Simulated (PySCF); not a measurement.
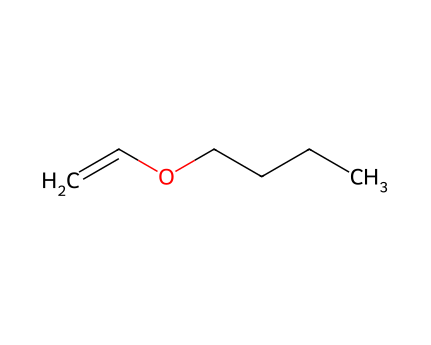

Skeletal drawing of a molecule.

Transcribe the drawing into SMILES.

C=COCCCC

Give the formula, hydrogens included.

C6H12O.

An optimisation with GFN2-xTB gave a structure of which point group?

Cs. Other conformers may differ.

The parts below concern this one geometry. Atoms keep their numbers from picture to picture. Computed geometry: GFN2-xTB optimisation. No frequency run is at hand to confirm it as a minimum.

Shape

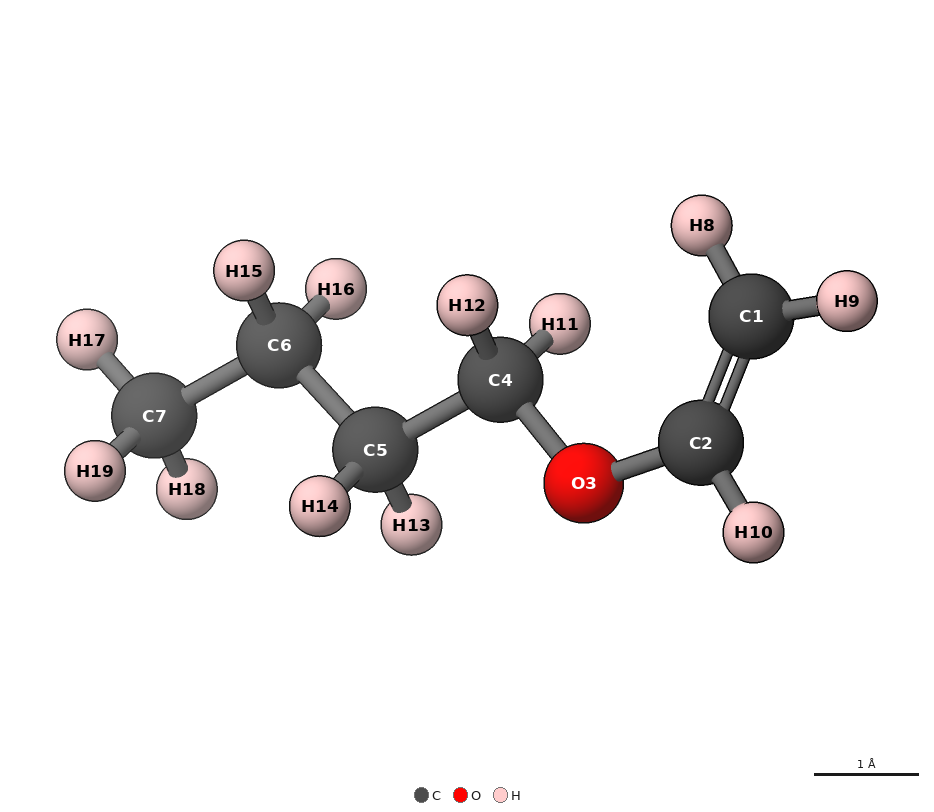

Atoms carry their numbers in the input. No frequency run is at hand to confirm it as a minimum.

List the bonds and their lengths. Leave out bonds to hydrogen.

```
 bond  length (Å)   order
C1–C2       1.324  double
C2–O3       1.351  single
O3–C4       1.414  single
C4–C5       1.524  single
C5–C6       1.526  single
C6–C7       1.523  single
```

NMR shielding

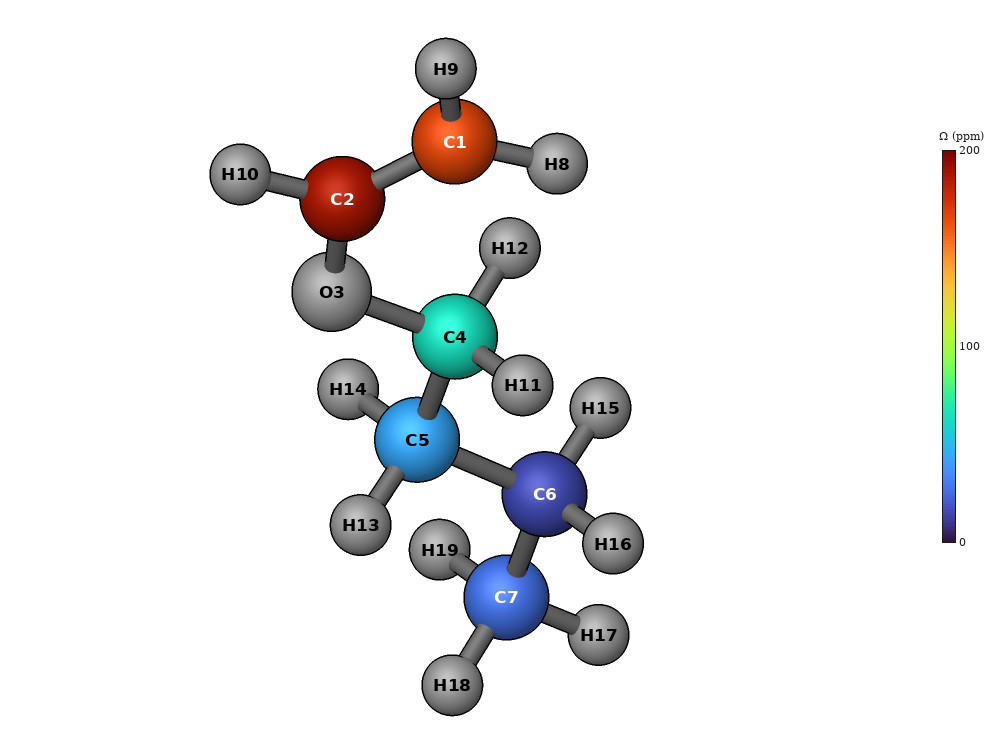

The C atoms are coloured by the span of their shielding tensor. No frequency run is at hand to confirm it as a minimum. Level of theory: GIAO PBE0/pcSseg-1 NMR shielding, non-relativistic, gas phase (PySCF 2.14.0). Principal shieldings σ11 ≤ σ22 ≤ σ33, span Ω = σ33 − σ11, skew κ = 3(σiso − σ22)/Ω.

Which C atom has the most anisotropic shielding?

C2, with a span of 187 ppm.

Give the shielding tensors of the C atoms.

| atom | σ11 | σ22 | σ33 | σiso | Ω | κ |
| --- | --- | --- | --- | --- | --- | --- |
| C1 | 9.2 | 116.7 | 175.1 | 100.3 | 165.9 | −0.30 |
| C2 | −82.5 | 58.0 | 104.6 | 26.7 | 187.1 | −0.50 |
| C4 | 93.0 | 99.9 | 157.2 | 116.7 | 64.1 | 0.79 |
| C5 | 128.2 | 151.0 | 172.4 | 150.5 | 44.1 | −0.03 |
| C6 | 156.2 | 164.1 | 172.3 | 164.2 | 16.2 | 0.01 |
| C7 | 159.0 | 163.6 | 187.5 | 170.0 | 28.5 | 0.68 |

Shieldings and span in ppm.

Electronic properties

No frequency run is at hand to confirm it as a minimum. Properties computed with PBE0/pcSseg-1, gas phase (PySCF 2.14.0).

What is the HOMO energy (Kohn–Sham orbital)?

−6.68 eV.

Estimate the LUMO energy (Kohn–Sham orbital).

1.09 eV.

Give the dipole moment at this level.

1.10 D.

Charges

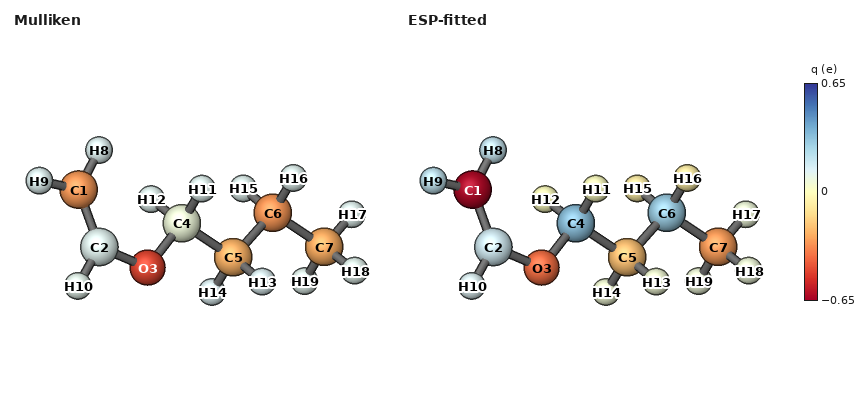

Atomic charges of one calculation by 2 schemes, on one colour scale. No frequency run is at hand to confirm it as a minimum. Method: PBE0/pcSseg-1 (PySCF 2.14.0).

On which atom do the schemes disagree most?

On C6 (from −0.30 to 0.30 e).

List the charges (e), one line for each set of equivalent atoms.

```
    atom  Mulliken  ESP-fitted
      C1     −0.30       −0.62
      C2      0.12        0.16
      O3     −0.47       −0.38
      C4      0.06        0.33
      C5     −0.24       −0.20
      C6     −0.30        0.30
      C7     −0.25       −0.29
      H8      0.12        0.19
      H9      0.12        0.21
     H10      0.10        0.12
H11, H12      0.11        0.01
H13, H14      0.12        0.05
H15, H16      0.12       −0.06
     H17      0.12        0.06
H18, H19      0.11        0.07
```

Quadrupole coupling

No frequency run is at hand to confirm it as a minimum. Electric field gradients from the ground-state density, PBE0/pcSseg-1 (PySCF 2.14.0), non-relativistic apart from any core potentials.

Give the largest field-gradient component, the quadrupole coupling constant and the asymmetry for 17O at O3 (Q = −25.6 mb), 2H at H8 (Q = 2.86 mb), 2H at H9 (Q = 2.86 mb).

```json
{"atom": "O3", "V_zz (a.u.)": "1.825", "e²qQ/h (MHz)": "−10.98", "η": "0.65"}
{"atom": "H8", "V_zz (a.u.)": "0.346", "e²qQ/h (MHz)": "0.233", "η": "0.09"}
{"atom": "H9", "V_zz (a.u.)": "0.348", "e²qQ/h (MHz)": "0.234", "η": "0.09"}
```

Mulliken values depend strongly on the basis set and can even reverse the polarity of a bond.

Timing: the PBE0/pcSseg-1 NMR shielding run behind this (19 atoms in its input) took 40 s of wall time on one thread (processor not recorded).
